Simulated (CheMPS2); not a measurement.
# CH3B (SMILES B[CH]): DMRG/STO-6G

Aim: the vertical ionisation energy of CH3B at DMRG/STO-6G, from 2 runs. 

Program for the calculation: CheMPS2 1.8.12.

4 further runs of the same task are left out: 1 that didn't finish, 3 set aside as unsound or not needed.

## 1. The system as given

CH3B: 5 atoms, total charge 0, spin state triplet. SMILES: `B[CH]`. The coordinates come from a GFN2-xTB relaxation.

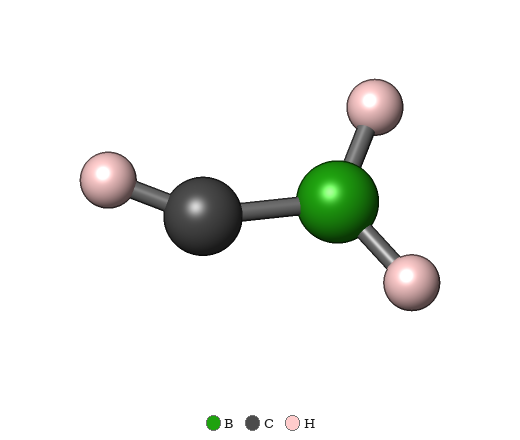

Viewed from a chosen angle; boron green, carbon dark grey, hydrogen pink.

## 2. The energy at DMRG/STO-6G

prepare.py

```python
from pyscf import ao2mo, cc, dft, gto, mcscf, mp, scf
from pyscf.tools import fcidump

mol = gto.M(atom="""
B
C 1 1.462604
H 1 1.181517 2 120.42239
H 1 1.174309 3 117.71873 2 -179.97203
H 2 1.068014 1 150.80989 4 179.97404
""", basis="sto-6g", charge=0, spin=2, verbose=4)
print("nao = %d" % (mol.nao))
mf = scf.ROHF(mol)
mf.conv_tol = 1e-10
mf.max_cycle = 200
mf.kernel()
if not mf.converged:
    mf = mf.newton().run(mf.mo_coeff, mf.mo_occ)
print(f"E(SCF) = {mf.e_tot:.10f}")
ref = scf.UHF(mol).run(mf.make_rdm1(), conv_tol=1e-10)
pt = mp.MP2(ref, frozen=2).run()
mycc = cc.CCSD(ref, frozen=2)
mycc.max_cycle = 150
mycc.kernel()
print(f"MP2 total energy = {pt.e_tot:.10f}")
if mycc.converged:
    print(f"CCSD total energy = {mycc.e_tot:.10f}")
    print("E(CCSD(T)) = %.10f" % (mycc.e_tot + mycc.ccsd_t()))
ks = dft.UKS(mol, xc="pbe0").set(conv_tol=1e-9, verbose=3).run(mf.make_rdm1())
if ks.converged:
    print("E(PBE0) = %.8f" % (ks.e_tot))
ks = dft.UKS(mol, xc="pbe").set(conv_tol=1e-9, verbose=3).run(mf.make_rdm1())
if ks.converged:
    print("E(PBE) = %.8f" % (ks.e_tot))
ks = dft.UKS(mol, xc="m06l").set(conv_tol=1e-9, verbose=3).run(mf.make_rdm1())
if ks.converged:
    print("E(M06-L) = %.8f" % (ks.e_tot))
occ_no, mo = mcscf.addons.make_natural_orbitals(mp.MP2(mf.to_uhf(), frozen=2).run())
mf.mo_coeff = mo
cas = mcscf.CASCI(mf, 11, 10)
h1, ecore = cas.get_h1eff()
fcidump.from_integrals("FCIDUMP", h1, cas.get_h2eff(), 11, 10, nuc=ecore, ms=2)
ci = mcscf.CASCI(mf, 11, (6, 4))
ci.fix_spin_(ss=2)
ci.fcisolver.conv_tol = 1e-10
ci.fcisolver.max_cycle = 200
ci.kernel()
print("FCI energy = %.10f" % (ci.e_tot))
```

chemps2.input

```
FCIDUMP = FCIDUMP
GROUP = 0
MULTIPLICITY = 3
NELECTRONS = 10
IRREP = 0
EXCITATION = 0
SWEEP_STATES = 75, 100, 100
SWEEP_ENERGY_CONV = 1e-04, 1e-04, 1e-06
SWEEP_MAX_SWEEPS = 4, 4, 6
SWEEP_NOISE_PREFAC = 0.05, 0.005, 0.0
SWEEP_DVDSON_RTOL = 1e-04, 1e-04, 1e-05
NOCC = 0
NACT = 11
NVIR = 0
MOLCAS_FIEDLER = TRUE
PRINT_CORR = TRUE
TMP_FOLDER = .
```

Launch:

```
$ python prepare.py && chemps2 --file=chemps2.input
```

What it wrote:

```text
$ python prepare.py

[INPUT] verbose = 4
[INPUT] num. atoms = 5
[INPUT] num. electrons = 14
[INPUT] charge = 0
[INPUT] spin (= nelec alpha-beta = 2S) = 2
[INPUT] symmetry False subgroup None
[INPUT] Mole.unit = angstrom
[INPUT] Symbol           X                Y                Z      unit          X                Y                Z       unit  Magmom
[INPUT]  1 B      0.000000000000   0.000000000000   0.000000000000 AA    0.000000000000   0.000000000000   0.000000000000 Bohr   0.0
[INPUT]  2 C      1.462604000000   0.000000000000   0.000000000000 AA    2.763920988693   0.000000000000   0.000000000000 Bohr   0.0
[INPUT]  3 H     -0.598285682384   0.000000000000   1.018840843087 AA   -1.130596083954   0.000000000000   1.925330157956 Bohr   0.0
[INPUT]  4 H     -0.619834131726   0.000507474274  -0.997400129887 AA   -1.171316751619   0.000958987393  -1.884813082092 Bohr   0.0
[INPUT]  5 H      2.394986924017  -0.000029017998   0.520880011475 AA    4.525869358308  -0.000054836068   0.984320565449 Bohr   0.0

nuclear repulsion = 22.7488517126783
number of shells = 9
number of NR pGTOs = 78
number of NR cGTOs = 13
basis = sto-6g
ecp = {}
CPU time:         0.93
nao = 13

******** <class 'pyscf.scf.rohf.ROHF'> ********
method = ROHF
initial guess = minao
damping factor = 0
level_shift factor = 0
DIIS = <class 'pyscf.scf.diis.CDIIS'>
diis_start_cycle = 1
diis_space = 8
diis_damp = 0
SCF conv_tol = 1e-10
SCF conv_tol_grad = None
SCF max_cycles = 200
direct_scf = True
direct_scf_tol = 1e-13
chkfile to save SCF result = tmpg6gqdub0
max_memory 1800 MB (current use 108 MB)
num. doubly occ = 6  num. singly occ = 2
Set gradient conv threshold to 1e-05
init E= -63.9189323948455
[... the frontier-level lines of each cycle are left out ...]
cycle= 1 E= -63.9829223811667  delta_E= -0.064  |g|= 0.203  |ddm|= 1.85
cycle= 2 E= -64.018531601982  delta_E= -0.0356  |g|= 0.0596  |ddm|= 0.355
cycle= 3 E= -64.022748854734  delta_E= -0.00422  |g|= 0.0182  |ddm|= 0.141
cycle= 4 E= -64.0231431778459  delta_E= -0.000394  |g|= 0.00386  |ddm|= 0.0558
cycle= 5 E= -64.0231637214274  delta_E= -2.05e-05  |g|= 0.00176  |ddm|= 0.00994
cycle= 6 E= -64.0231665466823  delta_E= -2.83e-06  |g|= 0.00019  |ddm|= 0.00506
cycle= 7 E= -64.0231665758938  delta_E= -2.92e-08  |g|= 3.86e-05  |ddm|= 0.000359
cycle= 8 E= -64.023166577355  delta_E= -1.46e-09  |g|= 8.96e-06  |ddm|= 7.68e-05
cycle= 9 E= -64.0231665774221  delta_E= -6.71e-11  |g|= 1.49e-06  |ddm|= 1.83e-05
Extra cycle  E= -64.023166577424  delta_E= -1.82e-12  |g|= 4.76e-07  |ddm|= 2.46e-06
converged SCF energy = -64.023166577424
E(SCF) = -64.0231665774

******** <class 'pyscf.scf.uhf.UHF'> ********
method = UHF
initial guess = minao
damping factor = 0
level_shift factor = 0
DIIS = <class 'pyscf.scf.diis.CDIIS'>
diis_start_cycle = 1
diis_space = 8
diis_damp = 0
SCF conv_tol = 1e-10
SCF conv_tol_grad = None
SCF max_cycles = 50
direct_scf = True
direct_scf_tol = 1e-13
chkfile to save SCF result = tmpb562r9sa
max_memory 1800 MB (current use 114 MB)
number electrons alpha = 8  beta = 6
Set gradient conv threshold to 1e-05
init E= -64.023166577424
cycle= 1 E= -64.0278399893985  delta_E= -0.00467  |g|= 0.0334  |ddm|= 0.106
cycle= 2 E= -64.0290740809873  delta_E= -0.00123  |g|= 0.0186  |ddm|= 0.0535
cycle= 3 E= -64.0296706681671  delta_E= -0.000597  |g|= 0.00342  |ddm|= 0.0634
cycle= 4 E= -64.0296952574346  delta_E= -2.46e-05  |g|= 0.000759  |ddm|= 0.0134
cycle= 5 E= -64.0296964413789  delta_E= -1.18e-06  |g|= 0.000229  |ddm|= 0.00265
cycle= 6 E= -64.0296965444793  delta_E= -1.03e-07  |g|= 6.34e-05  |ddm|= 0.000799
cycle= 7 E= -64.0296965518181  delta_E= -7.34e-09  |g|= 2.55e-05  |ddm|= 0.000201
cycle= 8 E= -64.0296965530851  delta_E= -1.27e-09  |g|= 5.78e-06  |ddm|= 9.35e-05
cycle= 9 E= -64.0296965531463  delta_E= -6.12e-11  |g|= 1.41e-06  |ddm|= 2e-05
Extra cycle  E= -64.029696553149  delta_E= -2.76e-12  |g|= 7.65e-07  |ddm|= 2.66e-06
converged SCF energy = -64.029696553149  <S^2> = 2.0195515  2S+1 = 3.0130062

******** <class 'pyscf.mp.ump2.UMP2'> ********
nocc = (np.int64(6), np.int64(4)), nmo = (11, 11)
frozen orbitals 2
max_memory 1800 MB (current use 123 MB)
E(UMP2) = -64.0855417282656  E_corr = -0.0558451751165506
E(SCS-UMP2) = -64.091728243552  E_corr = -0.062031690402969
E_corr(same-spin) = -0.0057490612348751
E_corr(oppo-spin) = -0.0500961138816755

******** <class 'pyscf.cc.uccsd.UCCSD'> ********
CC2 = 0
CCSD nocc = (np.int64(6), np.int64(4)), nmo = (11, 11)
frozen orbitals 2
max_cycle = 150
direct = 0
conv_tol = 1e-07
conv_tol_normt = 1e-06
diis_space = 6
diis_start_cycle = 0
diis_start_energy_diff = 1e+09
max_memory 1800 MB (current use 124 MB)
Init t2, MP2 energy = -0.0558451750624595
Init E_corr(UCCSD) = -0.0558451750630009
cycle = 1  E_corr(UCCSD) = -0.0714535072134549  dE = -0.0156083322  norm(t1,t2) = 0.0531982
cycle = 2  E_corr(UCCSD) = -0.0769780014966422  dE = -0.00552449428  norm(t1,t2) = 0.0254615
cycle = 3  E_corr(UCCSD) = -0.0815218096549259  dE = -0.00454380816  norm(t1,t2) = 0.0143507
cycle = 4  E_corr(UCCSD) = -0.0814411548046711  dE = 8.06548503e-05  norm(t1,t2) = 0.00404452
cycle = 5  E_corr(UCCSD) = -0.0814795353178849  dE = -3.83805132e-05  norm(t1,t2) = 0.000983053
cycle = 6  E_corr(UCCSD) = -0.0814597240998806  dE = 1.9811218e-05  norm(t1,t2) = 0.000307795
cycle = 7  E_corr(UCCSD) = -0.081460968649178  dE = -1.2445493e-06  norm(t1,t2) = 0.000107897
cycle = 8  E_corr(UCCSD) = -0.0814631481415608  dE = -2.17949238e-06  norm(t1,t2) = 3.62979e-05
[... 4 lines left out ...]
UCCSD converged
[... 1 line left out ...]
MP2 total energy = -64.0855417283
CCSD total energy = -64.1111596920
[... 11 lines left out ...]
converged SCF energy = -64.3553315636847  <S^2> = 2.0061539  2S+1 = 3.0040998
[... 10 lines left out ...]
converged SCF energy = -64.3331798279623  <S^2> = 2.0044588  2S+1 = 3.0029711
[... 10 lines left out ...]
converged SCF energy = -64.4555125547464  <S^2> = 2.0097428  2S+1 = 3.0064882
[... 15 lines left out ...]
sorting_mo_energy = False
[... 14 lines left out ...]
CASCI converged
[... 1 line left out ...]
FCI energy = -64.1122608519
[... 58 lines left out ...]
***     Minimum energy           = -64.0513274007677
***     Maximum discarded weight = 0
[... 22 lines left out ...]
***     Minimum energy           = -64.1114224543357
***     Maximum discarded weight = 1.09421476638068e-05
[... 6 lines left out ...]
***     Minimum energy           = -64.1120062934083
***     Maximum discarded weight = 3.14282745550183e-05
[... 5 lines left out ...]
***     Minimum energy           = -64.1120509087427
***     Maximum discarded weight = 3.15236648895697e-05
[... 6 lines left out ...]
***     Minimum energy           = -64.1120676451672
***     Maximum discarded weight = 3.33840669147172e-05
[... 5 lines left out ...]
***     Minimum energy           = -64.1120681991101
***     Maximum discarded weight = 3.33573196259307e-05
[... 7 lines left out ...]
***     Maximum discarded weight during the last sweep     = 3.33573196259307e-05
[... 5 lines left out ...]
***     Minimum energy           = -64.1121412344554
***     Maximum discarded weight = 1.52029229238547e-05
[... 5 lines left out ...]
***     Minimum energy           = -64.1121811972941
***     Maximum discarded weight = 2.00412794842653e-05
[... 6 lines left out ...]
***     Minimum energy           = -64.1121853042267
***     Maximum discarded weight = 2.0029246315707e-05
[... 5 lines left out ...]
***     Minimum energy           = -64.1121861227422
***     Maximum discarded weight = 2.00167109038943e-05
[... 7 lines left out ...]
***     Maximum discarded weight during the last sweep     = 2.00167109038943e-05
[... 5 lines left out ...]
***     Minimum energy           = -64.1121862842893
***     Maximum discarded weight = 2.00399362268834e-05
[... 5 lines left out ...]
***     Minimum energy           = -64.1121863416309
***     Maximum discarded weight = 2.00430423016255e-05
[... 6 lines left out ...]
***     Minimum energy encountered during the last sweep   = -64.1121863416309
***     Maximum discarded weight during the last sweep     = 2.00430423016255e-05
******************************************************************
********************************************
***  2-RDM and Correlations calculation  ***
********************************************
   N(N-1)                     = 90
   Double trace of DMRG 2-RDM = 90.0000000000001
   Econst + 0.5 * trace(2DM-A * Ham) = -64.1121184971911
   NOON of irrep A = [ 1.98079406089293 , 1.97654303233657 , 1.97569049265402 , 1.97284379738376 , 1.00165767574935 , 0.992014112372126 , 0.0307456751803466 , 0.0203889391097831 , 0.0180921382536294 , 0.015726729643034 , 0.015503346424454 ].
   Single-orbital entropies (Hamiltonian index order is used!) = [ 0.114802664586631 , 0.123891438735839 , 0.113208583581205 , 0.122914523562698 , 0.742237575467438 , 0.762367033852811 , 0.147056343768413 , 0.0919257973898206 , 0.0857293984140713 , 0.085850388224991 , 0.0954692617216363 ].
   Idistance(0) = 1.03619655113836
   Idistance(1) = 2.47368097289083
   Idistance(2) = 9.03586027258685
***************************************************
***  Timing information 2-RDM and Correlations  ***
***************************************************
***     Elapsed wall time        = 0.327567 seconds
***************************************************
--------------------------------------------------------
Spin correlation function = 4 * ( < S_i^z S_j^z > - < S_i^z > * < S_j^z > )
Hamiltonian index order is used!

   Columns 1 to 8

    0.017365   -0.004312   -0.001686   -0.002438   -0.000649   -0.000996   -0.000247   -0.000319
   -0.004312    0.017674   -0.004012   -0.003085   -0.000934   -0.001058   -0.000108   -0.000430
   -0.001686   -0.004012    0.012627   -0.002039   -0.000340    0.000477    0.000155    0.000285
[... 7 lines of this table left out ...]
    0.001053   -0.000625    0.000548    0.000858    0.002742   -0.000000   -0.001576   -0.000643

   Columns 9 to 11

    0.000280    0.000804    0.001053
    0.000327    0.000214   -0.000625
   -0.001092   -0.000374    0.000548
[... 7 lines of this table left out ...]
   -0.000279   -0.000571    0.013824

--------------------------------------------------------
Spin-flip correlation function = < S_i^+ S_j^- > + < S_i^- S_j^+ >
Hamiltonian index order is used!

   Columns 1 to 8

    0.017365   -0.004312   -0.001686   -0.002438   -0.000649   -0.000996   -0.000247   -0.000319
   -0.004312    0.017674   -0.004012   -0.003085   -0.000934   -0.001058   -0.000108   -0.000430
   -0.001686   -0.004012    0.012627   -0.002039   -0.000340    0.000477    0.000155    0.000285
[... 7 lines of this table left out ...]
    0.001053   -0.000625    0.000548    0.000858    0.002742   -0.000000   -0.001576   -0.000643

   Columns 9 to 11

    0.000280    0.000804    0.001053
    0.000327    0.000214   -0.000625
   -0.001092   -0.000374    0.000548
[... 7 lines of this table left out ...]
   -0.000279   -0.000571    0.013824

--------------------------------------------------------
Density correlation function = < n_i n_j > - < n_i > * < n_j >
Hamiltonian index order is used!

   Columns 1 to 8

    0.025402    0.004599    0.001861    0.002781   -0.000061    0.000262   -0.016514   -0.004287
    0.004599    0.030771    0.004348    0.003865   -0.000691   -0.000750   -0.011577   -0.012194
    0.001861    0.004348    0.036099    0.002761   -0.003831    0.001786   -0.003680   -0.015366
[... 7 lines of this table left out ...]
   -0.006321   -0.006242   -0.002156   -0.005379    0.001204   -0.009460    0.004055    0.000817

   Columns 9 to 11

   -0.003188   -0.004534   -0.006321
   -0.005407   -0.006723   -0.006242
   -0.019490   -0.002332   -0.002156
[... 7 lines of this table left out ...]
    0.001055    0.001816    0.020610

--------------------------------------------------------
Singlet diradical correlation function = < d_i,up d_j,down > + < d_i,down d_j,up > - < d_i,up > * < d_j,down > - < d_i,down > * < d_j,up >
Hamiltonian index order is used!

   Columns 1 to 8

   -0.000151    0.004391    0.001740    0.002562   -0.000370   -0.001204    0.005224    0.001185
    0.004391   -0.000156    0.004117    0.003412   -0.000269   -0.000708    0.002977    0.002544
    0.001740    0.004117   -0.000080    0.002359   -0.001740   -0.001174    0.000860    0.002099
[... 7 lines of this table left out ...]
    0.001175    0.001550    0.000661    0.002100   -0.002806   -0.006817    0.002797    0.000739

   Columns 9 to 11

    0.000821    0.001222    0.001175
    0.001256    0.001668    0.001550
    0.003101    0.000748    0.000661
[... 7 lines of this table left out ...]
    0.000667    0.001179   -0.000096

--------------------------------------------------------
Two-orbital mutual information = 0.5 * ( s1(i) + s1(j) - s2(i,j) ) * ( 1 - delta(i,j) )
Hamiltonian index order is used!

   Columns 1 to 8

    0           0.009990    0.002912    0.005374    0.001861    0.004504    0.024133    0.003601
    0.009990    0           0.008536    0.008271    0.001583    0.003383    0.012394    0.014966
    0.002912    0.008536    0           0.004085    0.009811    0.001839    0.002458    0.020035
[... 7 lines of this table left out ...]
    0.007694    0.007241    0.002113    0.007001    0.004597    0.040147    0.004898    0.001337

   Columns 9 to 11

    0.002845    0.005208    0.007694
    0.005500    0.007266    0.007241
    0.027685    0.001587    0.002113
[... 7 lines of this table left out ...]
    0.001219    0.001917    0

--------------------------------------------------------
```

It took 35 s on 1 thread of AMD EPYC 7R43 (Zen 3), shared host; peak memory 0.18 GiB.

[end of part 1 of 2]
